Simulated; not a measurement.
## Electronic structure of CH6OSn···HF in real space

```xyz
11

Sn   -0.6801    1.1032   -0.8226
F    -1.8810   -1.5911   -0.3303
H    -1.3098    0.6766   -2.3457
H    -1.8243    1.4988    0.3874
H     0.5591    2.2972   -0.9245
H    -0.9360   -1.4491   -0.2085
O     0.3491   -0.5539   -0.2096
C     1.2379   -0.4966    0.8859
H     0.7210   -0.2923    1.8445
H     2.0160    0.2774    0.7455
H     1.7482   -1.4701    0.9780
```

Core potentials replace the inner electrons of Sn.

Method: RKS B3LYP-D4/def2-SVP.

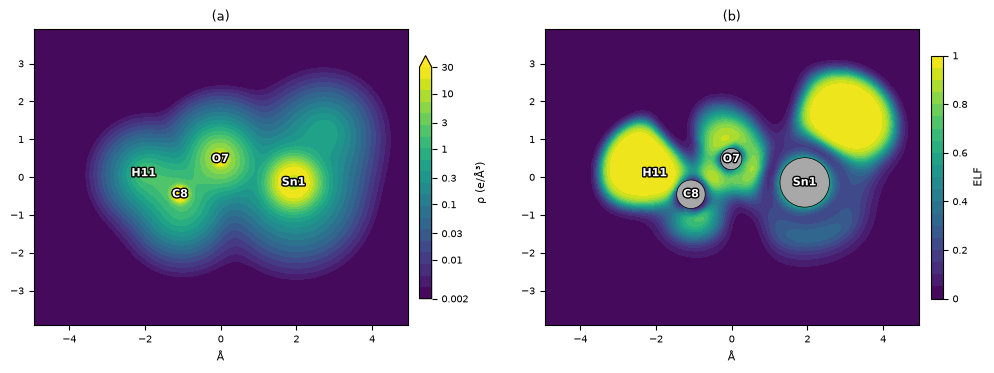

Figure 1. (a) electron density; (b) ELF on the plane of atoms O7, C8 and H11. Grey discs cover the atomic cores in the ELF map.

> What do the fields say about this system?

- Atoms in the plane: Sn, O, C and H.
- C–O (1.41 Å): ρ is about 2 e/Å³ halfway, with its minimum of 1.7 e/Å³ about 0.5 Å from C; the ELF peaks at about 0.90 between the atoms: a shared but strongly polarised pair.
- Sn–O (2.04 Å): the density is about 0.62 e/Å³ at the midpoint; the ELF peaks at about 0.85 in the valence shell of O, 0.6 Å from its nucleus, and drops to about 0.10 between the two atoms.
- C–H (1.10 Å): the density is about 2 e/Å³ at the midpoint; the ELF climbs to about 1 towards the hydrogen, as it does in any bond to H: an ordinary covalent bond to hydrogen.
- The ELF also peaks beside O7, away from the bonds: lone-pair regions.

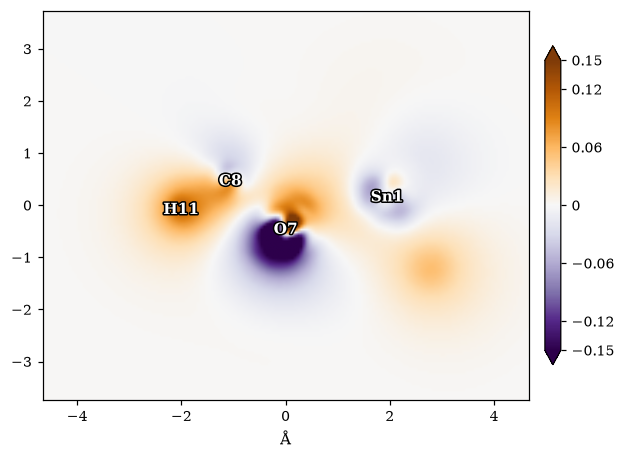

Figure 2. One frontier orbital on the plane of atoms Sn1, O7 and C8 (values in Å⁻³ᐟ²; the overall sign is arbitrary).

> Which orbital is it: HOMO or LUMO?

The HOMO, at −7.76 eV. It lies mainly on O7 (about 60 %), C8 (about 10 %) and H9 (about 10 %).

Time and hardware: the B3LYP-D4/def2-SVP relaxation behind this (11 atoms in its input) took 45 s of wall time on 2 threads of Arm Neoverse V1, with a peak memory of 0.24 GiB. Command: `dft run input.yaml --threads 2 --pin off --max-ram 3072MiB --backend cpu --events-out ev --progress --plain --runs-dir out`. The host was shared with other jobs. The program was a development build.
